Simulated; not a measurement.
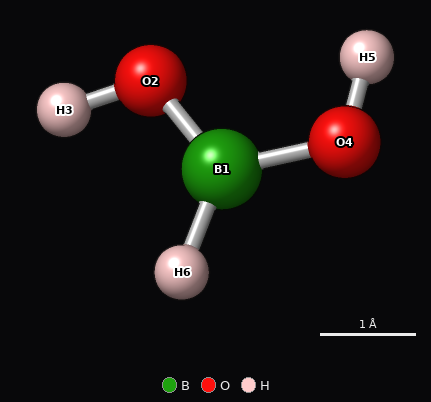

The structure as given in the input (ball-and-stick view, seen at a tilt; atoms are numbered from 1 in the order of the input). Bond lengths as drawn: B–H 1.22 Å, B–O 1.35 to 1.36 Å and H–O 0.98 Å.

Run report: BH₃O₂, molecular dynamics (part 1 of 2)

System: BH₃O₂.
Method: RKS LDA/cc-pVDZ.

It belongs to a series of runs on one base structure; here: dynamics from the start. Figures and captions count atoms from 1; the log counts them from 0 in places.

Output
```
Engine: dft, aarch64-unknown-linux-gnu
Functional definition: SPW92
  exchange = slater_x
  correlation = pw_c
598 factors; their error is unknown
mean field evaluation 1: about -4777.5036 eV, gradient 6.4e1 eV
mean field evaluation 2: about -4759.7399 eV, gradient 1.2e2 eV
mean field evaluation 4: about -4784.5095 eV, gradient 4.5e0 eV
mean field evaluation 8: about -4784.5151 eV, gradient 1.0e-1 eV
mean field -4784.51513030 eV, -175.8276879778 hartree, gradient 4.7e-5 eV, S^2 0.000000; 0 other end points of the search recorded, 0 dependent functions left out
the calculation of the forces begins
reference -4784.51515595 eV, -175.8276889202 hartree; 12, 12 occupied and 45, 45 virtual orbitals, 598 factors
md step     0: t =     0.00 fs  T =   200.0 K  F+E_penalty+E_count = -4784.51513030 eV  E_kin = 0.103408 eV  conserved = -4784.41172231 eV  (22 SCF iters)
these checks for a lower state are left out or cut short: starts, cluster_reference, orbital_swaps, neighbouring_geometries, increment
598 factors; their error is unknown
mean field evaluation 16: about -4784.5493 eV, gradient 3.7e-4 eV
mean field -4784.51466390 eV, -175.8276708378 hartree, gradient 9.4e-6 eV, S^2 0.000000; 0 other end points of the search recorded, 0 dependent functions left out
the calculation of the forces begins
reference -4784.51468953 eV, -175.8276717796 hartree; 12, 12 occupied and 45, 45 virtual orbitals, 598 factors
md step     1: t =     0.25 fs  T =   199.1 K  F+E_penalty+E_count = -4784.51466390 eV  E_kin = 0.102943 eV  conserved = -4784.41172102 eV  (28 SCF iters)
[... from here on the SCF iterations and repeated set-up lines of each step are left out, up to the last step ...]
md step     2: t =     0.50 fs  T =   196.4 K  F+E_penalty+E_count = -4784.51327854 eV  E_kin = 0.101557 eV  conserved = -4784.41172184 eV  (28 SCF iters)
md step     3: t =     0.75 fs  T =   192.1 K  F+E_penalty+E_count = -4784.51105085 eV  E_kin = 0.099328 eV  conserved = -4784.41172275 eV  (28 SCF iters)
md step     4: t =     1.00 fs  T =   186.4 K  F+E_penalty+E_count = -4784.50810587 eV  E_kin = 0.096384 eV  conserved = -4784.41172204 eV  (28 SCF iters)
md step     5: t =     1.25 fs  T =   179.6 K  F+E_penalty+E_count = -4784.50460533 eV  E_kin = 0.092883 eV  conserved = -4784.41172190 eV  (27 SCF iters)
md step     6: t =     1.50 fs  T =   172.2 K  F+E_penalty+E_count = -4784.50073126 eV  E_kin = 0.089009 eV  conserved = -4784.41172264 eV  (28 SCF iters)
md step     7: t =     1.75 fs  T =   164.3 K  F+E_penalty+E_count = -4784.49666656 eV  E_kin = 0.084944 eV  conserved = -4784.41172219 eV  (28 SCF iters)
md step     8: t =     2.00 fs  T =   156.4 K  F+E_penalty+E_count = -4784.49257702 eV  E_kin = 0.080855 eV  conserved = -4784.41172214 eV  (28 SCF iters)
md step     9: t =     2.25 fs  T =   148.7 K  F+E_penalty+E_count = -4784.48859527 eV  E_kin = 0.076873 eV  conserved = -4784.41172243 eV  (28 SCF iters)
md step    10: t =     2.50 fs  T =   141.4 K  F+E_penalty+E_count = -4784.48480985 eV  E_kin = 0.073087 eV  conserved = -4784.41172248 eV  (27 SCF iters)
md step    11: t =     2.75 fs  T =   134.5 K  F+E_penalty+E_count = -4784.48126170 eV  E_kin = 0.069539 eV  conserved = -4784.41172247 eV  (28 SCF iters)
md step    12: t =     3.00 fs  T =   128.1 K  F+E_penalty+E_count = -4784.47794829 eV  E_kin = 0.066226 eV  conserved = -4784.41172242 eV  (28 SCF iters)
md step    13: t =     3.25 fs  T =   122.1 K  F+E_penalty+E_count = -4784.47483153 eV  E_kin = 0.063109 eV  conserved = -4784.41172267 eV  (28 SCF iters)
md step    14: t =     3.50 fs  T =   116.3 K  F+E_penalty+E_count = -4784.47185349 eV  E_kin = 0.060131 eV  conserved = -4784.41172272 eV  (29 SCF iters)
md step    15: t =     3.75 fs  T =   110.7 K  F+E_penalty+E_count = -4784.46895093 eV  E_kin = 0.057229 eV  conserved = -4784.41172212 eV  (24 SCF iters)
md step    16: t =     4.00 fs  T =   105.1 K  F+E_penalty+E_count = -4784.46606995 eV  E_kin = 0.054347 eV  conserved = -4784.41172268 eV  (27 SCF iters)
md step    17: t =     4.25 fs  T =    99.5 K  F+E_penalty+E_count = -4784.46317801 eV  E_kin = 0.051455 eV  conserved = -4784.41172276 eV  (28 SCF iters)
md step    18: t =     4.50 fs  T =    93.9 K  F+E_penalty+E_count = -4784.46027075 eV  E_kin = 0.048549 eV  conserved = -4784.41172200 eV  (28 SCF iters)
md step    19: t =     4.75 fs  T =    88.3 K  F+E_penalty+E_count = -4784.45737397 eV  E_kin = 0.045651 eV  conserved = -4784.41172268 eV  (29 SCF iters)
md step    20: t =     5.00 fs  T =    82.8 K  F+E_penalty+E_count = -4784.45454096 eV  E_kin = 0.042818 eV  conserved = -4784.41172279 eV  (29 SCF iters)
md step    21: t =     5.25 fs  T =    77.6 K  F+E_penalty+E_count = -4784.45184565 eV  E_kin = 0.040124 eV  conserved = -4784.41172206 eV  (22 SCF iters)
md step    22: t =     5.50 fs  T =    72.8 K  F+E_penalty+E_count = -4784.44937355 eV  E_kin = 0.037651 eV  conserved = -4784.41172270 eV  (21 SCF iters)
md step    23: t =     5.75 fs  T =    68.6 K  F+E_penalty+E_count = -4784.44721087 eV  E_kin = 0.035488 eV  conserved = -4784.41172277 eV  (21 SCF iters)
md step    24: t =     6.00 fs  T =    65.2 K  F+E_penalty+E_count = -4784.44543425 eV  E_kin = 0.033712 eV  conserved = -4784.41172225 eV  (21 SCF iters)
md step    25: t =     6.25 fs  T =    62.6 K  F+E_penalty+E_count = -4784.44410191 eV  E_kin = 0.032379 eV  conserved = -4784.41172263 eV  (21 SCF iters)
md step    26: t =     6.50 fs  T =    61.0 K  F+E_penalty+E_count = -4784.44324616 eV  E_kin = 0.031523 eV  conserved = -4784.41172267 eV  (21 SCF iters)
md step    27: t =     6.75 fs  T =    60.2 K  F+E_penalty+E_count = -4784.44286923 eV  E_kin = 0.031147 eV  conserved = -4784.41172246 eV  (21 SCF iters)
md step    28: t =     7.00 fs  T =    60.4 K  F+E_penalty+E_count = -4784.44294248 eV  E_kin = 0.031220 eV  conserved = -4784.41172253 eV  (22 SCF iters)
md step    29: t =     7.25 fs  T =    61.3 K  F+E_penalty+E_count = -4784.44340735 eV  E_kin = 0.031685 eV  conserved = -4784.41172235 eV  (22 SCF iters)
md step    30: t =     7.50 fs  T =    62.8 K  F+E_penalty+E_count = -4784.44418116 eV  E_kin = 0.032459 eV  conserved = -4784.41172248 eV  (21 SCF iters)
md step    31: t =     7.75 fs  T =    64.7 K  F+E_penalty+E_count = -4784.44516364 eV  E_kin = 0.033441 eV  conserved = -4784.41172214 eV  (21 SCF iters)
md step    32: t =     8.00 fs  T =    66.8 K  F+E_penalty+E_count = -4784.44624671 eV  E_kin = 0.034525 eV  conserved = -4784.41172211 eV  (21 SCF iters)
md step    33: t =     8.25 fs  T =    68.9 K  F+E_penalty+E_count = -4784.44732472 eV  E_kin = 0.035602 eV  conserved = -4784.41172255 eV  (21 SCF iters)
md step    34: t =     8.50 fs  T =    70.8 K  F+E_penalty+E_count = -4784.44830589 eV  E_kin = 0.036584 eV  conserved = -4784.41172205 eV  (29 SCF iters)
md step    35: t =     8.75 fs  T =    72.3 K  F+E_penalty+E_count = -4784.44912185 eV  E_kin = 0.037400 eV  conserved = -4784.41172203 eV  (29 SCF iters)
md step    36: t =     9.00 fs  T =    73.5 K  F+E_penalty+E_count = -4784.44973584 eV  E_kin = 0.038013 eV  conserved = -4784.41172263 eV  (24 SCF iters)
md step    37: t =     9.25 fs  T =    74.3 K  F+E_penalty+E_count = -4784.45014741 eV  E_kin = 0.038425 eV  conserved = -4784.41172204 eV  (28 SCF iters)
md step    38: t =     9.50 fs  T =    74.8 K  F+E_penalty+E_count = -4784.45039269 eV  E_kin = 0.038671 eV  conserved = -4784.41172204 eV  (28 SCF iters)
md step    39: t =     9.75 fs  T =    75.1 K  F+E_penalty+E_count = -4784.45054000 eV  E_kin = 0.038817 eV  conserved = -4784.41172264 eV  (28 SCF iters)
md step    40: t =    10.00 fs  T =    75.3 K  F+E_penalty+E_count = -4784.45068022 eV  E_kin = 0.038958 eV  conserved = -4784.41172214 eV  (21 SCF iters)
md step    41: t =    10.25 fs  T =    75.8 K  F+E_penalty+E_count = -4784.45091355 eV  E_kin = 0.039191 eV  conserved = -4784.41172216 eV  (21 SCF iters)
md step    42: t =    10.50 fs  T =    76.6 K  F+E_penalty+E_count = -4784.45133344 eV  E_kin = 0.039611 eV  conserved = -4784.41172256 eV  (21 SCF iters)
md step    43: t =    10.75 fs  T =    77.9 K  F+E_penalty+E_count = -4784.45200992 eV  E_kin = 0.040288 eV  conserved = -4784.41172231 eV  (23 SCF iters)
md step    44: t =    11.00 fs  T =    79.8 K  F+E_penalty+E_count = -4784.45297622 eV  E_kin = 0.041254 eV  conserved = -4784.41172231 eV  (21 SCF iters)
md step    45: t =    11.25 fs  T =    82.2 K  F+E_penalty+E_count = -4784.45421914 eV  E_kin = 0.042497 eV  conserved = -4784.41172229 eV  (21 SCF iters)
md step    46: t =    11.50 fs  T =    85.0 K  F+E_penalty+E_count = -4784.45567625 eV  E_kin = 0.043954 eV  conserved = -4784.41172234 eV  (21 SCF iters)
md step    47: t =    11.75 fs  T =    88.0 K  F+E_penalty+E_count = -4784.45724066 eV  E_kin = 0.045518 eV  conserved = -4784.41172231 eV  (20 SCF iters)
md step    48: t =    12.00 fs  T =    91.0 K  F+E_penalty+E_count = -4784.45877221 eV  E_kin = 0.047050 eV  conserved = -4784.41172199 eV  (21 SCF iters)
md step    49: t =    12.25 fs  T =    93.6 K  F+E_penalty+E_count = -4784.46011357 eV  E_kin = 0.048391 eV  conserved = -4784.41172235 eV  (28 SCF iters)
md step    50: t =    12.50 fs  T =    95.5 K  F+E_penalty+E_count = -4784.46110981 eV  E_kin = 0.049388 eV  conserved = -4784.41172230 eV  (29 SCF iters)
md step    51: t =    12.75 fs  T =    96.5 K  F+E_penalty+E_count = -4784.46162705 eV  E_kin = 0.049905 eV  conserved = -4784.41172175 eV  (28 SCF iters)
md step    52: t =    13.00 fs  T =    96.4 K  F+E_penalty+E_count = -4784.46156844 eV  E_kin = 0.049846 eV  conserved = -4784.41172233 eV  (28 SCF iters)
md step    53: t =    13.25 fs  T =    95.1 K  F+E_penalty+E_count = -4784.46088597 eV  E_kin = 0.049164 eV  conserved = -4784.41172229 eV  (28 SCF iters)
md step    54: t =    13.50 fs  T =    92.6 K  F+E_penalty+E_count = -4784.45958574 eV  E_kin = 0.047864 eV  conserved = -4784.41172168 eV  (28 SCF iters)
md step    55: t =    13.75 fs  T =    89.0 K  F+E_penalty+E_count = -4784.45772760 eV  E_kin = 0.046005 eV  conserved = -4784.41172233 eV  (28 SCF iters)
md step    56: t =    14.00 fs  T =    84.5 K  F+E_penalty+E_count = -4784.45541907 eV  E_kin = 0.043697 eV  conserved = -4784.41172230 eV  (24 SCF iters)
md step    57: t =    14.25 fs  T =    79.5 K  F+E_penalty+E_count = -4784.45280492 eV  E_kin = 0.041083 eV  conserved = -4784.41172180 eV  (21 SCF iters)
md step    58: t =    14.50 fs  T =    74.1 K  F+E_penalty+E_count = -4784.45005414 eV  E_kin = 0.038332 eV  conserved = -4784.41172230 eV  (21 SCF iters)
md step    59: t =    14.75 fs  T =    68.9 K  F+E_penalty+E_count = -4784.44734490 eV  E_kin = 0.035623 eV  conserved = -4784.41172228 eV  (22 SCF iters)
md step    60: t =    15.00 fs  T =    64.1 K  F+E_penalty+E_count = -4784.44485013 eV  E_kin = 0.033128 eV  conserved = -4784.41172201 eV  (23 SCF iters)
md step    61: t =    15.25 fs  T =    60.0 K  F+E_penalty+E_count = -4784.44272455 eV  E_kin = 0.031002 eV  conserved = -4784.41172222 eV  (22 SCF iters)
md step    62: t =    15.50 fs  T =    56.8 K  F+E_penalty+E_count = -4784.44109300 eV  E_kin = 0.029371 eV  conserved = -4784.41172222 eV  (22 SCF iters)
md step    63: t =    15.75 fs  T =    54.8 K  F+E_penalty+E_count = -4784.44004282 eV  E_kin = 0.028321 eV  conserved = -4784.41172224 eV  (22 SCF iters)
md step    64: t =    16.00 fs  T =    54.0 K  F+E_penalty+E_count = -4784.43961945 eV  E_kin = 0.027897 eV  conserved = -4784.41172210 eV  (21 SCF iters)
md step    65: t =    16.25 fs  T =    54.4 K  F+E_penalty+E_count = -4784.43982488 eV  E_kin = 0.028103 eV  conserved = -4784.41172212 eV  (21 SCF iters)
md step    66: t =    16.50 fs  T =    55.9 K  F+E_penalty+E_count = -4784.44062058 eV  E_kin = 0.028898 eV  conserved = -4784.41172235 eV  (21 SCF iters)
md step    67: t =    16.75 fs  T =    58.4 K  F+E_penalty+E_count = -4784.44193403 eV  E_kin = 0.030212 eV  conserved = -4784.41172189 eV  (21 SCF iters)
md step    68: t =    17.00 fs  T =    61.8 K  F+E_penalty+E_count = -4784.44366669 eV  E_kin = 0.031945 eV  conserved = -4784.41172202 eV  (22 SCF iters)
md step    69: t =    17.25 fs  T =    65.7 K  F+E_penalty+E_count = -4784.44570538 eV  E_kin = 0.033983 eV  conserved = -4784.41172254 eV  (21 SCF iters)
md step    70: t =    17.50 fs  T =    70.0 K  F+E_penalty+E_count = -4784.44793485 eV  E_kin = 0.036213 eV  conserved = -4784.41172187 eV  (21 SCF iters)
md step    71: t =    17.75 fs  T =    74.5 K  F+E_penalty+E_count = -4784.45024930 eV  E_kin = 0.038527 eV  conserved = -4784.41172197 eV  (27 SCF iters)
md step    72: t =    18.00 fs  T =    79.0 K  F+E_penalty+E_count = -4784.45256325 eV  E_kin = 0.040841 eV  conserved = -4784.41172256 eV  (28 SCF iters)
md step    73: t =    18.25 fs  T =    83.4 K  F+E_penalty+E_count = -4784.45481928 eV  E_kin = 0.043097 eV  conserved = -4784.41172189 eV  (28 SCF iters)
md step    74: t =    18.50 fs  T =    87.6 K  F+E_penalty+E_count = -4784.45699189 eV  E_kin = 0.045270 eV  conserved = -4784.41172200 eV  (28 SCF iters)
md step    75: t =    18.75 fs  T =    91.6 K  F+E_penalty+E_count = -4784.45908659 eV  E_kin = 0.047364 eV  conserved = -4784.41172251 eV  (28 SCF iters)
md step    76: t =    19.00 fs  T =    95.6 K  F+E_penalty+E_count = -4784.46113368 eV  E_kin = 0.049412 eV  conserved = -4784.41172201 eV  (28 SCF iters)
md step    77: t =    19.25 fs  T =    99.5 K  F+E_penalty+E_count = -4784.46317862 eV  E_kin = 0.051457 eV  conserved = -4784.41172212 eV  (25 SCF iters)
md step    78: t =    19.50 fs  T =   103.6 K  F+E_penalty+E_count = -4784.46526881 eV  E_kin = 0.053546 eV  conserved = -4784.41172238 eV  (28 SCF iters)
md step    79: t =    19.75 fs  T =   107.8 K  F+E_penalty+E_count = -4784.46743957 eV  E_kin = 0.055717 eV  conserved = -4784.41172221 eV  (28 SCF iters)
md step    80: t =    20.00 fs  T =   112.1 K  F+E_penalty+E_count = -4784.46970286 eV  E_kin = 0.057981 eV  conserved = -4784.41172224 eV  (28 SCF iters)
md step    81: t =    20.25 fs  T =   116.7 K  F+E_penalty+E_count = -4784.47203882 eV  E_kin = 0.060317 eV  conserved = -4784.41172215 eV  (29 SCF iters)
md step    82: t =    20.50 fs  T =   121.2 K  F+E_penalty+E_count = -4784.47439292 eV  E_kin = 0.062671 eV  conserved = -4784.41172236 eV  (28 SCF iters)
md step    83: t =    20.75 fs  T =   125.6 K  F+E_penalty+E_count = -4784.47668041 eV  E_kin = 0.064958 eV  conserved = -4784.41172229 eV  (28 SCF iters)
md step    84: t =    21.00 fs  T =   129.7 K  F+E_penalty+E_count = -4784.47879505 eV  E_kin = 0.067073 eV  conserved = -4784.41172188 eV  (28 SCF iters)
md step    85: t =    21.25 fs  T =   133.3 K  F+E_penalty+E_count = -4784.48062224 eV  E_kin = 0.068900 eV  conserved = -4784.41172243 eV  (29 SCF iters)
md step    86: t =    21.50 fs  T =   136.0 K  F+E_penalty+E_count = -4784.48205462 eV  E_kin = 0.070332 eV  conserved = -4784.41172228 eV  (28 SCF iters)
md step    87: t =    21.75 fs  T =   137.9 K  F+E_penalty+E_count = -4784.48300583 eV  E_kin = 0.071284 eV  conserved = -4784.41172168 eV  (29 SCF iters)
md step    88: t =    22.00 fs  T =   138.7 K  F+E_penalty+E_count = -4784.48342185 eV  E_kin = 0.071699 eV  conserved = -4784.41172244 eV  (28 SCF iters)
md step    89: t =    22.25 fs  T =   138.4 K  F+E_penalty+E_count = -4784.48328795 eV  E_kin = 0.071566 eV  conserved = -4784.41172227 eV  (28 SCF iters)
md step    90: t =    22.50 fs  T =   137.1 K  F+E_penalty+E_count = -4784.48262997 eV  E_kin = 0.070908 eV  conserved = -4784.41172171 eV  (28 SCF iters)
md step    91: t =    22.75 fs  T =   135.0 K  F+E_penalty+E_count = -4784.48151084 eV  E_kin = 0.069788 eV  conserved = -4784.41172246 eV  (28 SCF iters)
md step    92: t =    23.00 fs  T =   132.1 K  F+E_penalty+E_count = -4784.48002278 eV  E_kin = 0.068300 eV  conserved = -4784.41172231 eV  (29 SCF iters)
md step    93: t =    23.25 fs  T =   128.7 K  F+E_penalty+E_count = -4784.47827642 eV  E_kin = 0.066555 eV  conserved = -4784.41172186 eV  (28 SCF iters)
md step    94: t =    23.50 fs  T =   125.1 K  F+E_penalty+E_count = -4784.47638905 eV  E_kin = 0.064667 eV  conserved = -4784.41172238 eV  (28 SCF iters)
md step    95: t =    23.75 fs  T =   121.4 K  F+E_penalty+E_count = -4784.47447193 eV  E_kin = 0.062750 eV  conserved = -4784.41172228 eV  (24 SCF iters)
md step    96: t =    24.00 fs  T =   117.8 K  F+E_penalty+E_count = -4784.47261979 eV  E_kin = 0.060898 eV  conserved = -4784.41172210 eV  (27 SCF iters)
md step    97: t =    24.25 fs  T =   114.5 K  F+E_penalty+E_count = -4784.47090284 eV  E_kin = 0.059180 eV  conserved = -4784.41172239 eV  (28 SCF iters)
md step    98: t =    24.50 fs  T =   111.5 K  F+E_penalty+E_count = -4784.46935994 eV  E_kin = 0.057637 eV  conserved = -4784.41172250 eV  (29 SCF iters)
md step    99: t =    24.75 fs  T =   108.8 K  F+E_penalty+E_count = -4784.46799723 eV  E_kin = 0.056275 eV  conserved = -4784.41172265 eV  (28 SCF iters)
md step   100: t =    25.00 fs  T =   106.5 K  F+E_penalty+E_count = -4784.46678974 eV  E_kin = 0.055067 eV  conserved = -4784.41172233 eV  (28 SCF iters)
md step   101: t =    25.25 fs  T =   104.4 K  F+E_penalty+E_count = -4784.46568455 eV  E_kin = 0.053962 eV  conserved = -4784.41172236 eV  (28 SCF iters)
md step   102: t =    25.50 fs  T =   102.3 K  F+E_penalty+E_count = -4784.46460894 eV  E_kin = 0.052886 eV  conserved = -4784.41172280 eV  (29 SCF iters)
md step   103: t =    25.75 fs  T =   100.1 K  F+E_penalty+E_count = -4784.46347993 eV  E_kin = 0.051758 eV  conserved = -4784.41172209 eV  (29 SCF iters)
md step   104: t =    26.00 fs  T =    97.7 K  F+E_penalty+E_count = -4784.46221513 eV  E_kin = 0.050493 eV  conserved = -4784.41172226 eV  (28 SCF iters)
md step   105: t =    26.25 fs  T =    94.8 K  F+E_penalty+E_count = -4784.46074529 eV  E_kin = 0.049022 eV  conserved = -4784.41172292 eV  (28 SCF iters)
md step   106: t =    26.50 fs  T =    91.5 K  F+E_penalty+E_count = -4784.45902595 eV  E_kin = 0.047304 eV  conserved = -4784.41172198 eV  (28 SCF iters)
md step   107: t =    26.75 fs  T =    87.7 K  F+E_penalty+E_count = -4784.45704723 eV  E_kin = 0.045325 eV  conserved = -4784.41172222 eV  (29 SCF iters)
md step   108: t =    27.00 fs  T =    83.4 K  F+E_penalty+E_count = -4784.45484122 eV  E_kin = 0.043118 eV  conserved = -4784.41172295 eV  (28 SCF iters)
md step   109: t =    27.25 fs  T =    78.8 K  F+E_penalty+E_count = -4784.45248463 eV  E_kin = 0.040763 eV  conserved = -4784.41172201 eV  (29 SCF iters)
md step   110: t =    27.50 fs  T =    74.2 K  F+E_penalty+E_count = -4784.45009664 eV  E_kin = 0.038374 eV  conserved = -4784.41172227 eV  (28 SCF iters)
md step   111: t =    27.75 fs  T =    69.8 K  F+E_penalty+E_count = -4784.44783087 eV  E_kin = 0.036108 eV  conserved = -4784.41172289 eV  (28 SCF iters)
md step   112: t =    28.00 fs  T =    66.0 K  F+E_penalty+E_count = -4784.44586174 eV  E_kin = 0.034140 eV  conserved = -4784.41172219 eV  (21 SCF iters)
md step   113: t =    28.25 fs  T =    63.1 K  F+E_penalty+E_count = -4784.44436761 eV  E_kin = 0.032645 eV  conserved = -4784.41172240 eV  (24 SCF iters)
md step   114: t =    28.50 fs  T =    61.5 K  F+E_penalty+E_count = -4784.44351082 eV  E_kin = 0.031788 eV  conserved = -4784.41172274 eV  (21 SCF iters)
md step   115: t =    28.75 fs  T =    61.3 K  F+E_penalty+E_count = -4784.44341833 eV  E_kin = 0.031696 eV  conserved = -4784.41172245 eV  (21 SCF iters)
md step   116: t =    29.00 fs  T =    62.8 K  F+E_penalty+E_count = -4784.44416679 eV  E_kin = 0.032444 eV  conserved = -4784.41172251 eV  (21 SCF iters)
md step   117: t =    29.25 fs  T =    65.9 K  F+E_penalty+E_count = -4784.44577194 eV  E_kin = 0.034049 eV  conserved = -4784.41172247 eV  (22 SCF iters)
md step   118: t =    29.50 fs  T =    70.5 K  F+E_penalty+E_count = -4784.44818579 eV  E_kin = 0.036463 eV  conserved = -4784.41172265 eV  (21 SCF iters)
md step   119: t =    29.75 fs  T =    76.6 K  F+E_penalty+E_count = -4784.45130259 eV  E_kin = 0.039580 eV  conserved = -4784.41172253 eV  (21 SCF iters)
md step   120: t =    30.00 fs  T =    83.6 K  F+E_penalty+E_count = -4784.45497012 eV  E_kin = 0.043248 eV  conserved = -4784.41172212 eV  (28 SCF iters)
md step   121: t =    30.25 fs  T =    91.5 K  F+E_penalty+E_count = -4784.45900634 eV  E_kin = 0.047284 eV  conserved = -4784.41172275 eV  (27 SCF iters)
md step   122: t =    30.50 fs  T =    99.6 K  F+E_penalty+E_count = -4784.46321911 eV  E_kin = 0.051497 eV  conserved = -4784.41172251 eV  (28 SCF iters)
md step   123: t =    30.75 fs  T =   107.7 K  F+E_penalty+E_count = -4784.46742395 eV  E_kin = 0.055702 eV  conserved = -4784.41172186 eV  (29 SCF iters)
md step   124: t =    31.00 fs  T =   115.5 K  F+E_penalty+E_count = -4784.47145960 eV  E_kin = 0.059737 eV  conserved = -4784.41172278 eV  (29 SCF iters)
md step   125: t =    31.25 fs  T =   122.8 K  F+E_penalty+E_count = -4784.47519921 eV  E_kin = 0.063477 eV  conserved = -4784.41172250 eV  (29 SCF iters)
md step   126: t =    31.50 fs  T =   129.3 K  F+E_penalty+E_count = -4784.47855556 eV  E_kin = 0.066834 eV  conserved = -4784.41172179 eV  (28 SCF iters)
md step   127: t =    31.75 fs  T =   134.9 K  F+E_penalty+E_count = -4784.48148167 eV  E_kin = 0.069759 eV  conserved = -4784.41172278 eV  (28 SCF iters)
md step   128: t =    32.00 fs  T =   139.7 K  F+E_penalty+E_count = -4784.48396642 eV  E_kin = 0.072244 eV  conserved = -4784.41172238 eV  (29 SCF iters)
```

The LDA/cc-pVDZ dynamics run behind this (6 atoms in its input) needed 91 s (wall time) on one thread of Arm Neoverse V2, with a peak memory of 0.089 GiB. Command: `dft run input.yaml --threads 1 --pin off --max-ram 2048MiB --backend cpu --events-out ev --progress --plain --runs-dir out`. The host was shared, and the program was a development build.
